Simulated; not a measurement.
# Band structure of WS₂

A single layer of WS₂ with a hexagonal cell, 3.1 Å from its lowest to its highest nuclei, a = 3.188 Å in the plane. The bands below were computed with PBE (a plane-wave cutoff of 420 eV and 9 × 9 × 1 k-points). Dots are the computed points. Zero is the top of the valence band.

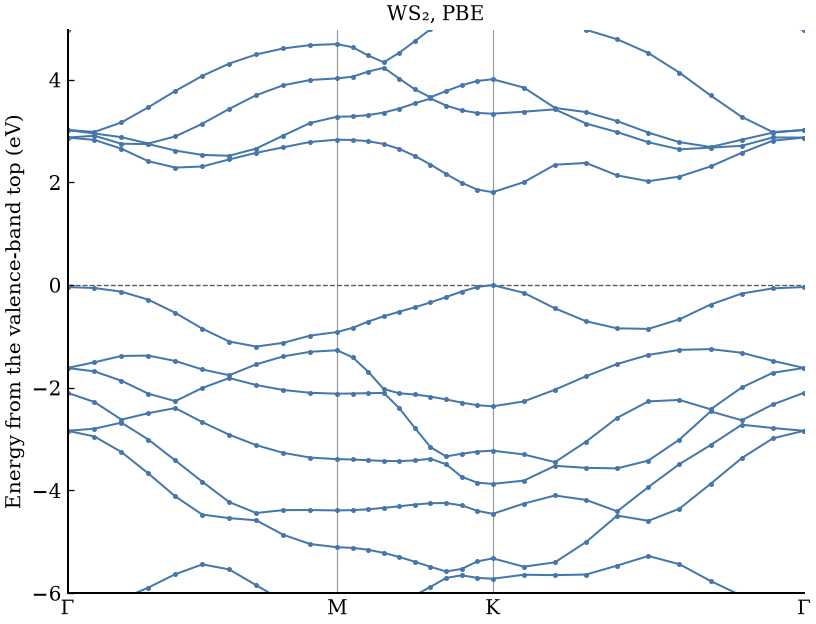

Both band edges lie at K on this path. The gap is 1.81 eV and direct on this path, to within 0.01 eV. PBE as a rule gives too small a gap, so the measured one is probably larger. Spin–orbit coupling is left out.

Cost of the run (SCF and bands, PBE, WS2, 3 atoms, k-mesh 9×9×1, cutoff 420 eV): 17 s of wall time on 1 × NVIDIA H100 80GB HBM3 (shared by up to 3 runs) with 3 threads of AMD EPYC 7R13 (Zen 3), shared host.
